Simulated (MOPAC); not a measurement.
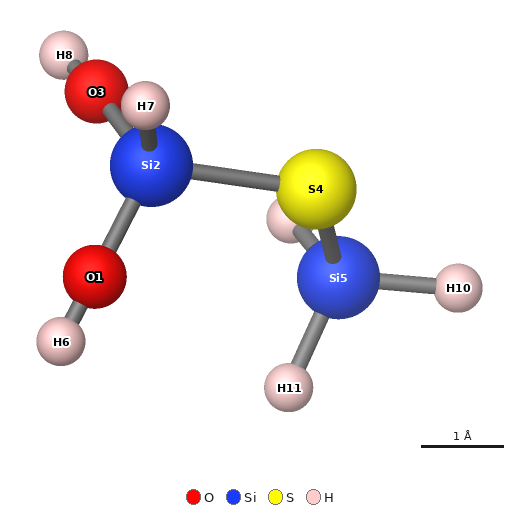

The structure (ball-and-stick view, seen at a tilt; atoms are numbered from 1 in the order of the input).

# Run report: Si$_{2}$H$_{6}$SO$_{2}$, frequency calculation (part 1 of 3)

The run: frequency calculation of Si$_{2}$H$_{6}$SO$_{2}$. Method and program: PM6-D3, closed shell, dispersion D3 (MOPAC 23.2.5).

The geometry was optimised with PM6-D3.

Input (h6o2ssi2.mop):
```
PM6-D3 FORCE THERMO(298,398,100) AUX(PRECISION=6) T=10M THREADS=1


O     -2.107901 +1     0.159959 +1     0.823165 +1
Si    -1.107756 +1     0.818820 +1    -0.168132 +1
O     -1.063546 +1     0.219920 +1    -1.602179 +1
S      0.807575 +1     0.872891 +1     0.658328 +1
Si     1.614818 +1    -1.081072 +1     0.950248 +1
H     -2.659138 +1    -0.302066 +1     1.358890 +1
H     -1.553962 +1     2.164802 +1    -0.326849 +1
H     -1.045301 +1    -0.209297 +1    -2.389427 +1
H      1.735788 +1    -1.814905 +1    -0.326986 +1
H      2.958757 +1    -0.882853 +1     1.537331 +1
H      0.783243 +1    -1.879551 +1     1.875143 +1
```

Launched with:
```bash
mopac h6o2ssi2.mop
```

What the program printed:
```
MOPAC v23.2.5
PM6-D3 CALCULATION RESULTS

 *  PM6-D3     - CORRECT DISPERSION USING D3 METHOD
 *  FORCE      - FORCE CALCULATION SPECIFIED
 *  THREADS=1  - MULTI-THREADING NOT USED
 *  AUX        - OUTPUT AUXILIARY INFORMATION
 *  THERMO     - THERMODYNAMIC QUANTITIES TO BE CALCULATED
PM6-D3 FORCE THERMO(298,398,100) AUX(PRECISION=6) T=10M THREADS=1

   ATOM   CHEMICAL          X               Y               Z
  NUMBER   SYMBOL      (ANGSTROMS)     (ANGSTROMS)     (ANGSTROMS)

     1       O         -2.10790100  *   0.15995900  *   0.82316500  *
     2      Si         -1.10775600  *   0.81882000  *  -0.16813200  *
     3       O         -1.06354600  *   0.21992000  *  -1.60217900  *
     4       S          0.80757500  *   0.87289100  *   0.65832800  *
     5      Si          1.61481800  *  -1.08107200  *   0.95024800  *
     6       H         -2.65913800  *  -0.30206600  *   1.35889000  *
     7       H         -1.55396200  *   2.16480200  *  -0.32684900  *
     8       H         -1.04530100  *  -0.20929700  *  -2.38942700  *
     9       H          1.73578800  *  -1.81490500  *  -0.32698600  *
    10       H          2.95875700  *  -0.88285300  *   1.53733100  *
    11       H          0.78324300  *  -1.87955100  *   1.87514300  *

          CARTESIAN COORDINATES

    NO.       ATOM           X           Y           Z

     1         O         -2.1079      0.1600      0.8232
     2        Si         -1.1078      0.8188     -0.1681
     3         O         -1.0635      0.2199     -1.6022
     4         S          0.8076      0.8729      0.6583
     5        Si          1.6148     -1.0811      0.9502
     6         H         -2.6591     -0.3021      1.3589
     7         H         -1.5540      2.1648     -0.3268
     8         H         -1.0453     -0.2093     -2.3894
     9         H          1.7358     -1.8149     -0.3270
    10         H          2.9588     -0.8829      1.5373
    11         H          0.7832     -1.8796      1.8751

           Empirical Formula: H6 O2 Si2 S  =    11 atoms

      MOLECULAR POINT GROUP   :   Cs

      RHF CALCULATION, NO. OF DOUBLY OCCUPIED LEVELS = 16

          HEAT OF FORMATION =    -195.143302 KCALS/MOLE

          CARTESIAN COORDINATE DERIVATIVES

   NUMBER  ATOM         X            Y            Z

     1       O      0.000364    -0.002203    -0.000355
     2      Si      0.003236     0.003875     0.004934
     3       O     -0.002028     0.002719    -0.001439
     4       S      0.001124    -0.003882     0.001685
     5      Si      0.006536    -0.009112    -0.001993
     6       H      0.001972    -0.000635    -0.000115
     7       H     -0.002667     0.001110    -0.000745
     8       H      0.000030    -0.003132     0.000980
     9       H     -0.003822     0.001486    -0.002102
    10       H     -0.000466     0.002474     0.001654
    11       H     -0.004277     0.007301    -0.002505

 DIPOLE           X         Y         Z       TOTAL
 POINT-CHG.    -1.852     2.998    -0.615     3.577
 HYBRID         0.068    -0.118     0.137     0.193
 SUM           -1.784     2.879    -0.478     3.421

          GRADIENT NORM =   0.01870

          TIME FOR SCF CALCULATION =    0.01

          TIME FOR DERIVATIVES     =    0.00

          MOLECULAR WEIGHT =  126.28

          ROTATIONAL CONSTANTS IN CM(-1)

          A =    0.13363965   B =    0.04738976   C =    0.04633670

           PRINCIPAL MOMENTS OF INERTIA IN UNITS OF 10**(-40)*GRAM-CM**2

          A =      209.4644   B =      590.6920   C =      604.1162

          ORIENTATION OF MOLECULE IN FORCE CALCULATION

    NO.       ATOM         X         Y         Z

     1          O      -1.6765    0.1933    1.2559
     2         Si      -0.1219    0.1933    1.2559
     3          O       0.5672    1.5870    1.2559
     4          S       0.6062   -0.9795   -0.3090
     5         Si       0.1113   -0.1700   -2.2206
     6          H      -2.5685    0.2641    1.1955
     7          H       0.2627   -0.4261    2.4825
     8          H       0.8990    2.4180    1.1957
     9          H       0.6926    1.1761   -2.4072
    10          H       0.6856   -1.1005   -3.2179
    11          H      -1.3517   -0.0816   -2.4107

    FIRST DERIVATIVES WILL BE USED IN THE CALCULATION OF SECOND DERIVATIVES

          ESTIMATED TIME TO COMPLETE CALCULATION =        1.03 SECONDS

    FOR POINT-GROUP Cs   THERE ARE   2 UNIQUE SYMMETRY FUNCTIONS.

 STEP:   1 TIME =     0.01 SECS, INTEGRAL =      0.01 TIME LEFT:    599.97
 STEP:   2 TIME =     0.01 SECS, INTEGRAL =      0.02 TIME LEFT:    599.96
 STEP:   3 TIME =     0.01 SECS, INTEGRAL =      0.04 TIME LEFT:    599.95
 STEP:   4 TIME =     0.02 SECS, INTEGRAL =      0.05 TIME LEFT:    599.93
 STEP:   5 TIME =     0.01 SECS, INTEGRAL =      0.06 TIME LEFT:    599.92
 STEP:   6 TIME =     0.01 SECS, INTEGRAL =      0.07 TIME LEFT:    599.91
 STEP:   7                       INTEGRAL =      0.07 TIME LEFT:    599.91
 STEP:   8                       INTEGRAL =      0.07 TIME LEFT:    599.91
 STEP:   9                       INTEGRAL =      0.07 TIME LEFT:    599.91
 STEP:  10 TIME =     0.02 SECS, INTEGRAL =      0.09 TIME LEFT:    599.89
 STEP:  11 TIME =     0.01 SECS, INTEGRAL =      0.10 TIME LEFT:    599.88
 STEP:  12 TIME =     0.01 SECS, INTEGRAL =      0.11 TIME LEFT:    599.87
 STEP:  13 TIME =     0.01 SECS, INTEGRAL =      0.12 TIME LEFT:    599.86
 STEP:  14 TIME =     0.02 SECS, INTEGRAL =      0.14 TIME LEFT:    599.84
 STEP:  15 TIME =     0.01 SECS, INTEGRAL =      0.15 TIME LEFT:    599.83
 STEP:  16 TIME =     0.01 SECS, INTEGRAL =      0.16 TIME LEFT:    599.82
 STEP:  17 TIME =     0.01 SECS, INTEGRAL =      0.17 TIME LEFT:    599.81
 STEP:  18 TIME =     0.01 SECS, INTEGRAL =      0.18 TIME LEFT:    599.80
 STEP:  19 TIME =     0.01 SECS, INTEGRAL =      0.20 TIME LEFT:    599.79
 STEP:  20 TIME =     0.01 SECS, INTEGRAL =      0.20 TIME LEFT:    599.78
 STEP:  21 TIME =     0.01 SECS, INTEGRAL =      0.21 TIME LEFT:    599.77
 STEP:  22                       INTEGRAL =      0.21 TIME LEFT:    599.77
 STEP:  23                       INTEGRAL =      0.21 TIME LEFT:    599.77
 STEP:  24                       INTEGRAL =      0.21 TIME LEFT:    599.77
 STEP:  25 TIME =     0.01 SECS, INTEGRAL =      0.23 TIME LEFT:    599.76
 STEP:  26 TIME =     0.01 SECS, INTEGRAL =      0.24 TIME LEFT:    599.75
 STEP:  27 TIME =     0.01 SECS, INTEGRAL =      0.25 TIME LEFT:    599.73
 STEP:  28 TIME =     0.01 SECS, INTEGRAL =      0.26 TIME LEFT:    599.72
 STEP:  29 TIME =     0.01 SECS, INTEGRAL =      0.27 TIME LEFT:    599.71
 STEP:  30 TIME =     0.01 SECS, INTEGRAL =      0.28 TIME LEFT:    599.70
 STEP:  31                       INTEGRAL =      0.28 TIME LEFT:    599.70
 STEP:  32                       INTEGRAL =      0.28 TIME LEFT:    599.70
 STEP:  33                       INTEGRAL =      0.28 TIME LEFT:    599.70

(To convert to Hartree/Bohr^2, multiply by (10^(-21) x N x a0^2)/(4.184 x 627.51) =  0.0642)

           FORCE MATRIX IN MILLIDYNES/ANGSTROM

                  O  1      Si  2       O  3       S  4      Si  5       H  6
 ------------------------------------------------------------------------------
     O    1   5.836463
    Si    2   3.242458   9.502612
     O    3   0.269586   3.242355   5.836463
     S    4   0.209000   2.333542   0.209093   3.831726
    Si    5   0.114484   0.320319   0.114617   2.052875   7.089103
     H    6   2.556226   0.813322   0.041746   0.044123   0.045819   3.308100
     H    7   0.153935   2.769543   0.154547   0.171270   0.026588   0.048560
     H    8   0.041654   0.813410   2.556329   0.043989   0.045673   0.021314
     H    9   0.019797   0.043506   0.014067   0.155400   2.543957   0.007814
     H   10   0.020410   0.054490   0.020440   0.170815   2.523648   0.005543
     H   11   0.014064   0.043375   0.019911   0.155475   2.544061   0.008053

                  H  7       H  8       H  9       H 10       H 11
 ------------------------------------------------------------------
     H    7   2.790015
     H    8   0.048127   3.308100
     H    9   0.003898   0.008043   2.603032
     H   10   0.009495   0.005549   0.187242   2.595700
     H   11   0.003963   0.007835   0.192771   0.187277   2.603032

          HEAT OF FORMATION =    -195.143302 KCALS/MOLE

          ZERO POINT ENERGY      35.236 KCAL/MOL

         NOTE: SYSTEM IS NOT A GROUND STATE, THEREFORE ZERO POINT
         ENERGY IS NOT MEANINGFULL. ZERO POINT ENERGY PRINTED
         DOES NOT INCLUDE THE  1 IMAGINARY FREQUENCIES

           NORMAL COORDINATE ANALYSIS (Total motion = 1 Angstrom)

   Root No.       1         2         3         4         5         6         7         8

                 1 A"      2 A"      1 A'      3 A"      2 A'      3 A'      4 A'      5 A'

                -114.6      40.4      77.3     182.6     233.3     289.1     443.3     529.2

           1    0.0015   -0.0072    0.0005   -0.0650    0.0105    0.0378    0.0346    0.0259
           2   -0.0185    0.0243   -0.0009    0.0610    0.0945    0.0615    0.0019   -0.0005
           3    0.0118   -0.0767   -0.0705    0.0914    0.0526   -0.0500   -0.0140   -0.0125
           4    0.0013   -0.0062    0.0014   -0.0602    0.0126    0.0396    0.0197    0.0093
           5    0.0009   -0.0042   -0.0024   -0.0383   -0.0196   -0.0614   -0.0308   -0.0152
           6   -0.0000    0.0000   -0.0229    0.0002   -0.0473    0.0859   -0.0607   -0.0394
           7   -0.0163    0.0197    0.0012    0.0276   -0.0894   -0.0728   -0.0176   -0.0106
           8    0.0091   -0.0167   -0.0016   -0.0844    0.0301   -0.0086   -0.0298   -0.0243
           9   -0.0119    0.0769   -0.0702   -0.0918    0.0526   -0.0495   -0.0144   -0.0116
          10   -0.0019    0.0483    0.0309    0.0703    0.0325   -0.0123   -0.0402    0.0039
          11   -0.0013    0.0310   -0.0489    0.0450   -0.0509    0.0198    0.0637   -0.0054
          12    0.0001   -0.0003    0.0217   -0.0000   -0.0214   -0.0001   -0.0002    0.1076
          13    0.0080   -0.0474   -0.0315    0.0040    0.0002   -0.0030    0.0101   -0.0247
          14    0.0051   -0.0301    0.0499    0.0020   -0.0009    0.0047   -0.0159    0.0388
          15    0.0000    0.0002    0.0756    0.0001    0.0039   -0.0199    0.0704   -0.0693
          16    0.0002   -0.0030    0.0024   -0.0630    0.0126    0.0531    0.0298    0.0169
          17   -0.0297    0.0426   -0.0029    0.1192    0.1660    0.1433    0.0389   -0.0119
          18    0.0180   -0.1160   -0.1000    0.1311    0.1261   -0.1534    0.0791    0.1293
          19    0.0179   -0.0739   -0.0305   -0.0615    0.0366    0.0124    0.0810    0.0244
          20    0.0116   -0.0477    0.0467   -0.0387   -0.0569   -0.0184   -0.1255   -0.0396
          21   -0.0000    0.0002    0.0117    0.0004   -0.0733    0.1151   -0.1252   -0.0522
          22   -0.0270    0.0382    0.0026    0.0811   -0.1548   -0.1545   -0.0495    0.0050
          23    0.0126   -0.0203   -0.0045   -0.1071    0.0583    0.0114   -0.0094   -0.0206
          24   -0.0181    0.1162   -0.0996   -0.1320    0.1261   -0.1526    0.0786    0.1298
          25    0.2601   -0.0021   -0.0406   -0.0028   -0.0020    0.0004    0.0226   -0.0044
          26   -0.1112   -0.0608    0.0616   -0.0023    0.0054   -0.0000   -0.0360    0.0232
          27   -0.0827   -0.0853    0.1288   -0.0509    0.0416   -0.0420   -0.0185   -0.1361
          28   -0.2207   -0.1444   -0.0674   -0.0286   -0.0239    0.0152    0.0708    0.0412
          29   -0.1416   -0.0921    0.1062   -0.0191    0.0361   -0.0231   -0.1095   -0.0610
          30    0.0009    0.0004    0.0028    0.0004   -0.0440    0.0158    0.1908    0.0583
          31    0.0079   -0.0560   -0.0379   -0.0025   -0.0044   -0.0003    0.0225   -0.0185
          32    0.2831    0.0243    0.0631   -0.0023    0.0041   -0.0010   -0.0376    0.0166
          33    0.0818    0.0858    0.1279    0.0508    0.0419   -0.0420   -0.0177   -0.1416

   Root No.       9        10        11        12        13        14        15        16

                 4 A"      6 A'      5 A"      6 A"      7 A'      8 A'      9 A'      7 A"

                 530.0     562.3     604.1     620.8     638.4     657.9     705.6     747.9

           1    0.0015   -0.0140    0.0008    0.0018   -0.0501    0.0220    0.0539   -0.0751
           2    0.0013    0.0006   -0.0318    0.0249   -0.0365    0.0003   -0.0202    0.0050
           3    0.0032    0.0042   -0.0227   -0.0317   -0.0096   -0.0364    0.0172   -0.0089
           4   -0.0012   -0.0023    0.0044   -0.0093    0.0074   -0.0106   -0.0140    0.0399
           5   -0.0007    0.0036    0.0028   -0.0060   -0.0116    0.0168    0.0218    0.0256
           6   -0.0001    0.0097   -0.0000    0.0000    0.0051    0.0289   -0.0187   -0.0002
           7    0.0017    0.0060   -0.0285    0.0236    0.0548   -0.0100   -0.0049   -0.0267
           8    0.0007    0.0126    0.0141   -0.0086    0.0298   -0.0198   -0.0568   -0.0703
           9   -0.0034    0.0042    0.0228    0.0316   -0.0098   -0.0365    0.0171    0.0093
          10   -0.0119    0.0133   -0.0014    0.0001    0.0001    0.0029   -0.0014    0.0004
          11   -0.0077   -0.0214   -0.0009    0.0001   -0.0007   -0.0044    0.0030    0.0003
          12    0.0004   -0.0212    0.0000    0.0000    0.0052   -0.0171   -0.0010   -0.0000
          13    0.0240   -0.0127    0.0029    0.0012   -0.0000    0.0021   -0.0003    0.0008
          14    0.0155    0.0200    0.0019    0.0008    0.0004   -0.0035    0.0001    0.0005
          15   -0.0003    0.0129   -0.0000   -0.0000   -0.0026    0.0046   -0.0001   -0.0000
          16    0.0012   -0.0127    0.0093   -0.0343   -0.0203   -0.0061    0.0572   -0.0459
          17   -0.0270   -0.0061    0.3214   -0.2277    0.3524   -0.0041    0.1911    0.0368
          18   -0.0374   -0.0050    0.2419    0.3078    0.0621    0.3569   -0.0718   -0.0669
          19   -0.0073   -0.0256    0.0031    0.0852    0.0561   -0.0424   -0.1820    0.5033
          20   -0.0047    0.0396    0.0021    0.0545   -0.0885    0.0670    0.2857    0.3228
          21   -0.0001    0.0348    0.0000   -0.0004   -0.0461    0.0621    0.1659   -0.0020
          22   -0.0238    0.0117    0.2948   -0.2231   -0.3099    0.0076   -0.1996    0.0147
          23    0.0123    0.0085   -0.1265    0.0628    0.1649    0.0054    0.0283   -0.0569
          24    0.0382   -0.0048   -0.2431   -0.3068    0.0637    0.3566   -0.0713    0.0671
          25   -0.1593   -0.0037   -0.0184   -0.0062   -0.0033    0.0015   -0.0138   -0.0028
          26    0.0414   -0.0165    0.0044    0.0017    0.0025   -0.0031    0.0044    0.0007
          27   -0.3314   -0.2094   -0.0436   -0.0153    0.0015    0.0065   -0.0085   -0.0103
          28   -0.0903    0.1349   -0.0067   -0.0028   -0.0040   -0.0096    0.0032    0.0017
          29   -0.0582   -0.2088   -0.0044   -0.0018    0.0060    0.0148   -0.0048    0.0011
          30    0.0004    0.3025    0.0001   -0.0000   -0.0100   -0.0195    0.0072   -0.0000
          31   -0.0270    0.0155   -0.0034   -0.0010   -0.0005    0.0020    0.0014   -0.0005
          32   -0.1609   -0.0037   -0.0184   -0.0063    0.0051   -0.0032    0.0131   -0.0028
          33    0.3314   -0.2093    0.0435    0.0154    0.0014    0.0066   -0.0084    0.0103

   Root No.      17        18        19        20        21        22        23        24

                10 A'     11 A'      8 A"     12 A'      9 A"     13 A'     10 A"     14 A'

                 822.0     890.8     893.2     909.1     941.5    2097.4    2118.0    2120.3
```

Time and hardware: the MOPAC run behind this (11 atoms in its input) needed 0.34 s on one thread of Intel Xeon Platinum 8375C (Ice Lake). The host was shared, so the time is rough.
